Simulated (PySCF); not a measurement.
**Geometry relaxation of C2H9NSi**

System: C2H9NSi.
Method: PBE0-D3(BJ)/def2-SVPD geometry optimisation, gas phase (PySCF 2.14.0).

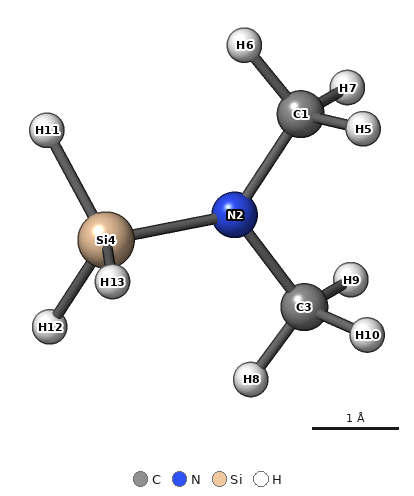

Figure 1. The structure as given in the input (ball-and-stick view, seen at a tilt; atoms are numbered from 1 in the order of the input).

Input file
```
{"job": {"xc": "PBE0", "basis": "def2-SVPD", "d3": "d3bj", "grid": 2, "kind": "geom"}, "charge": 0, "multiplicity": 1}
C     -0.762132    -0.309513    -1.205366
N     -0.142527    -0.140584     0.083984
C      0.909351    -1.098242     0.310608
Si    -0.169385     1.371634     0.901766
H     -0.055212    -0.136608    -2.027132
H     -1.588560     0.388392    -1.310666
H     -1.148300    -1.329002    -1.301713
H      1.308550    -0.975669     1.314145
H      0.514877    -2.114273     0.210111
H      1.731202    -0.980896    -0.407571
H     -1.532856     1.871899     0.732638
H      0.159838     1.062469     2.292509
H      0.775153     2.390391     0.406687
```

The first line tells a small driver script what to run in PySCF; the rest is the geometry in Å.

Machine: 1 CPU thread, shared host.

Launch command:
```bash
OMP_NUM_THREADS=1 python <driver script> task.json out
```

Log
```
step   0  E = -425.40490177  max force = 0.012067
step   1  E = -425.40718755  max force = 0.002602
step   2  E = -425.40723035  max force = 0.000817
step   3  E = -425.40723044  max force = 0.000883
step   4  E = -425.40723557  max force = 0.000132
optimisation converged
```

Trajectory as extended XYZ (Å, eV, eV/Å), 5 frames, from step=0 to step=4
```
13
Properties=species:S:1:pos:R:3:forces:R:3 step=0 energy=-11575.85700
C    -0.7621   -0.3095   -1.2054    0.1653   0.1270   0.3497
N    -0.1425   -0.1406    0.0840    0.0823  -0.5257  -0.3667
C     0.9093   -1.0982    0.3106   -0.2522   0.3243  -0.0307
Si   -0.1694    1.3716    0.9018   -0.0539  -0.2790  -0.0928
H    -0.0552   -0.1366   -2.0271    0.1510   0.0283  -0.3116
H    -1.5886    0.3884   -1.3107   -0.3582   0.2060  -0.1484
H    -1.1483   -1.3290   -1.3017   -0.1571  -0.2549  -0.0903
H     1.3086   -0.9757    1.3141    0.2201  -0.0680   0.3694
H     0.5149   -2.1143    0.2101   -0.0346  -0.3074   0.0164
H     1.7312   -0.9809   -0.4076    0.2969  -0.0469  -0.1759
H    -1.5329    1.8719    0.7326   -0.5249   0.3608   0.0199
H     0.1598    1.0625    2.2925    0.1312   0.0442   0.6205
H     0.7752    2.3904    0.4067    0.3342   0.3913  -0.1594
13
Properties=species:S:1:pos:R:3:forces:R:3 step=1 energy=-11575.91920
C    -0.7586   -0.2919   -1.2229   -0.0141  -0.0356  -0.0784
N    -0.1263   -0.1401    0.0625   -0.0440   0.0138   0.0531
C     0.9295   -1.0886    0.3095    0.0523  -0.0653  -0.0163
Si   -0.1944    1.3671    0.9221    0.0588   0.1338   0.0071
H    -0.0607   -0.1209   -2.0679   -0.0210   0.0035   0.0302
H    -1.5969    0.4111   -1.3333    0.0214  -0.0131   0.0153
H    -1.1630   -1.3145   -1.3356    0.0020   0.0365   0.0026
H     1.3339   -0.9702    1.3253   -0.0201   0.0057  -0.0221
H     0.5485   -2.1224    0.2200    0.0148   0.0306   0.0139
H     1.7730   -0.9875   -0.4037   -0.0251   0.0054   0.0268
H    -1.5717    1.9313    0.7854    0.0147  -0.0460  -0.0173
H     0.1378    1.1138    2.3573   -0.0042  -0.0368  -0.0362
H     0.7668    2.4154    0.4229   -0.0355  -0.0325   0.0213
13
Properties=species:S:1:pos:R:3:forces:R:3 step=2 energy=-11575.92036
C    -0.7608   -0.2903   -1.2239    0.0173  -0.0206  -0.0233
N    -0.1252   -0.1403    0.0610   -0.0258  -0.0005   0.0257
C     0.9308   -1.0886    0.3121    0.0113  -0.0177  -0.0271
Si   -0.1906    1.3683    0.9186    0.0127   0.0420   0.0088
H    -0.0653   -0.1185   -2.0693   -0.0032   0.0018   0.0032
H    -1.5963    0.4157   -1.3290   -0.0006   0.0010   0.0035
H    -1.1696   -1.3098   -1.3377    0.0000   0.0043   0.0049
H     1.3313   -0.9644    1.3278   -0.0028   0.0014   0.0018
H     0.5521   -2.1225    0.2273   -0.0022   0.0053   0.0025
H     1.7754   -0.9882   -0.3983   -0.0018   0.0013   0.0044
H    -1.5708    1.9202    0.7783   -0.0036  -0.0062  -0.0068
H     0.1404    1.1021    2.3500    0.0038  -0.0097  -0.0010
H     0.7663    2.4188    0.4246   -0.0050  -0.0024   0.0035
13
Properties=species:S:1:pos:R:3:forces:R:3 step=3 energy=-11575.92036
C    -0.7581   -0.2924   -1.2228   -0.0207   0.0342   0.0032
N    -0.1269   -0.1375    0.0640    0.0056  -0.0454  -0.0307
C     0.9286   -1.0885    0.3092    0.0123   0.0179   0.0344
Si   -0.1901    1.3728    0.9204   -0.0035  -0.0121  -0.0022
H    -0.0607   -0.1225   -2.0665    0.0051   0.0006  -0.0018
H    -1.5934    0.4131   -1.3315   -0.0080   0.0030  -0.0078
H    -1.1667   -1.3119   -1.3338    0.0004  -0.0053   0.0037
H     1.3314   -0.9665    1.3241    0.0079  -0.0049   0.0071
H     0.5474   -2.1212    0.2243   -0.0058  -0.0024  -0.0023
H     1.7712   -0.9879   -0.4028    0.0021   0.0022  -0.0046
H    -1.5717    1.9199    0.7785   -0.0033   0.0045  -0.0007
H     0.1418    1.1013    2.3504    0.0032   0.0015   0.0044
H     0.7651    2.4240    0.4278    0.0047   0.0062  -0.0027
13
Properties=species:S:1:pos:R:3:forces:R:3 step=4 energy=-11575.92050
C    -0.7597   -0.2910   -1.2237    0.0010   0.0043   0.0005
N    -0.1265   -0.1393    0.0626   -0.0035  -0.0068  -0.0001
C     0.9299   -1.0886    0.3110    0.0013   0.0035   0.0019
Si   -0.1900    1.3709    0.9194   -0.0016  -0.0025   0.0007
H    -0.0630   -0.1201   -2.0680    0.0009   0.0000  -0.0005
H    -1.5951    0.4149   -1.3306   -0.0004   0.0000   0.0002
H    -1.1686   -1.3105   -1.3356   -0.0001  -0.0016  -0.0005
H     1.3313   -0.9657    1.3266   -0.0005  -0.0003   0.0004
H     0.5496   -2.1217    0.2261   -0.0003  -0.0015  -0.0011
H     1.7736   -0.9877   -0.3999    0.0005   0.0002  -0.0008
H    -1.5716    1.9189    0.7776    0.0001   0.0017  -0.0002
H     0.1424    1.1002    2.3496    0.0016   0.0011   0.0003
H     0.7654    2.4223    0.4263    0.0010   0.0019  -0.0008
```

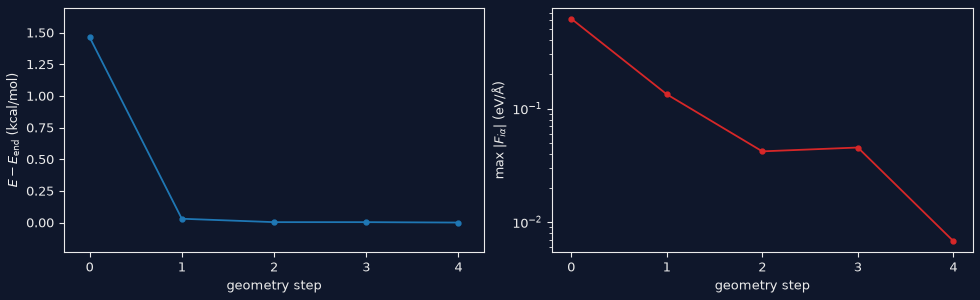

Figure 2. Progress of the relaxation, step by step (steps are counted from 0).

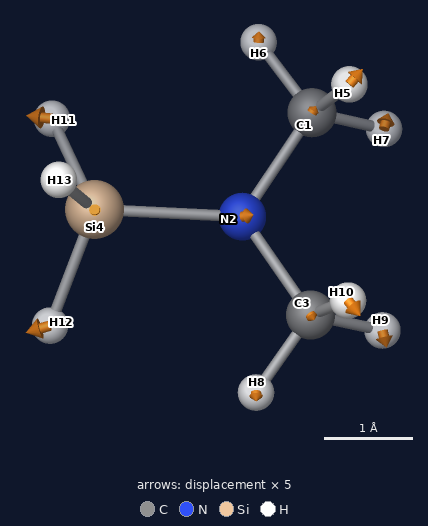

Figure 3. The starting structure with the displacements as orange arrows, magnified 5 times (ball-and-stick view, seen at a tilt). The two geometries are laid on each other by the best rigid fit. The largest move after the best rigid fit is that of H11, 0.063 Å. By element the largest moves are H 0.063 Å, N 0.030 Å, C 0.018 Å, Si 0.018 Å. Among the contacts that change: Si4–H11 1.462 → 1.493 Å, Si4–H13 1.475 → 1.504 Å, N2–Si4 1.719 → 1.737 Å, C1–H6 1.087 → 1.099 Å. Among the angles that change: N2–Si4–H11 105.1° → 107.8°. Over 4 geometry steps the energy falls by 1.46 kcal/mol. Largest force component: 0.62 eV/Å at the start, 0.0068 eV/Å at the end. (Atoms are counted from 1 in the order of the input.)

Summary

| quantity | value |
| --- | --- |
| outcome | converged |
| total energy | −425.407236 hartree |
| dipole moment | 0.88 D |
| point group | Cs |
| wall time | 50 s |
| peak memory | 0.61 GiB |

Hardware used: one thread of Arm Neoverse V1. The machine was shared with other jobs.
